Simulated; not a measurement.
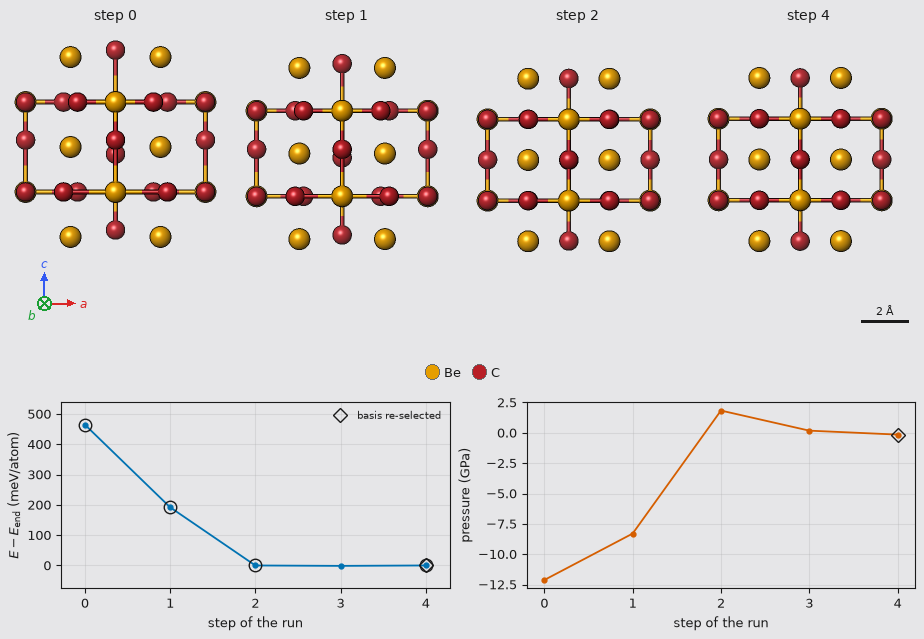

Frames of a relaxation of solid Be₂C₃ (a generated structure, set up in Fm-3m) (coarse preliminary run), marked on the history of the run. The picture is a ball-and-stick view of the atoms within 5.0 Å of the atom that moves most (axes of the conventional cell (4 times the calculation's cell)), seen along the b axis. Lengths and directions refer to the drawn axes.

All numbers below come from DFT PBE, scalar-relativistic, plane waves, PAW.

Input file:
```yaml
crystal:
  lattice:
    - [0.0, 3.85477355, 3.85477355]
    - [3.85477355, 0.0, 3.85477355]
    - [3.85477355, 3.85477355, 0.0]
  atoms:
    - { symbol: Be, position: [0.5, 0.5, 0.5] }
    - { symbol: Be, position: [0.25, 0.25, 0.25] }
    - { symbol: Be, position: [0.75, 0.75, 0.75] }
    - { symbol: Be, position: [0.0, 0.0, 0.0] }
    - { symbol: C, position: [0.2887771, 0.7112229, 0.7112229] }
    - { symbol: C, position: [0.7112229, 0.2887771, 0.2887771] }
    - { symbol: C, position: [0.7112229, 0.2887771, 0.7112229] }
    - { symbol: C, position: [0.2887771, 0.7112229, 0.2887771] }
    - { symbol: C, position: [0.7112229, 0.7112229, 0.2887771] }
    - { symbol: C, position: [0.2887771, 0.2887771, 0.7112229] }
basis:
  ecutwfc: 420
kpoints:
  mp_grid: { grid: [4, 4, 4] }
hamiltonian:
  xc: pbe
scf:
  occupations: { method: gaussian, width: 0.1 }
  lower_state_search: "off"
output:
  forces: true
  stress: true
  eigenvalues: true
relax:
  adjacent_minimum: "off"
  f_tol: 0.04
  max_steps: 70
  cell: { stress_tol: 0.4 }
```

Launched with:
```bash
dft run input.yaml --threads 1 --pin off --max-ram 2048MiB --backend cpu --events-out ev --progress --plain --runs-dir out
```

> Describe the path.

The largest moves relative to the cell, 0.27 Å, are those of C5, C6, C7, C8, C9 and C10. C9 goes along +c. Be stays in place. The drawn cell changes as follows: a = b = c 7.710 → 6.994 Å (−9.3 %); the volume changes by −25.3 %. Some distances before and after: Be4–C10 2.226 → 1.749 Å, Be1–C10 1.628 → 1.748 Å. The space group (tolerance 0.01 Å) goes from Fm-3m (No. 225) to Pm-3m (No. 221). After 3 accepted moves (4 points after the start) the energy has fallen by 465 meV per atom. Largest force component: 2.7 eV/Å at the start, 0.0034 eV/Å at the end. Pressure: −12.13 GPa at the start and −0.15 GPa at the end. At 1 point the geometry stayed and the basis and grid were re-selected for the new cell (energy shift of 1.4 meV per atom at most each time). Energy changes below include the shifts from bases selected anew. From step 0 to 1: C atoms move most (0.10 Å), volume −13.8 %, energy −273 meV per atom. From step 1 to 2: C atoms move most (0.16 Å), volume −14.4 %, energy −192 meV per atom. From step 2 to 4: volume +1.2 %, energy +0.0 meV per atom.

| step | E − E(0), meV/atom | largest force component, eV/Å | pressure, GPa | volume, Å³/atom | note |
| --- | --- | --- | --- | --- | --- |
| 0 | 0.00 | 2.7067 | -12.13 | 11.456 |  |
| 1 | -272.60 | 2.2506 | -8.30 | 9.874 |  |
| 2 | -464.66 | 0.2592 | 1.84 | 8.454 |  |
| 3 | -466.00 | 0.0034 | 0.18 | 8.553 |  |
| 4 | -464.62 | 0.0034 | -0.15 | 8.553 | same geometry, new basis |

Run time: the PBE cell relaxation behind this (10 atoms in its input) took 17 s on one thread of Arm Neoverse N1, with a peak memory of 0.35 GiB. The host was shared, so the time is rough. The program was a development build.
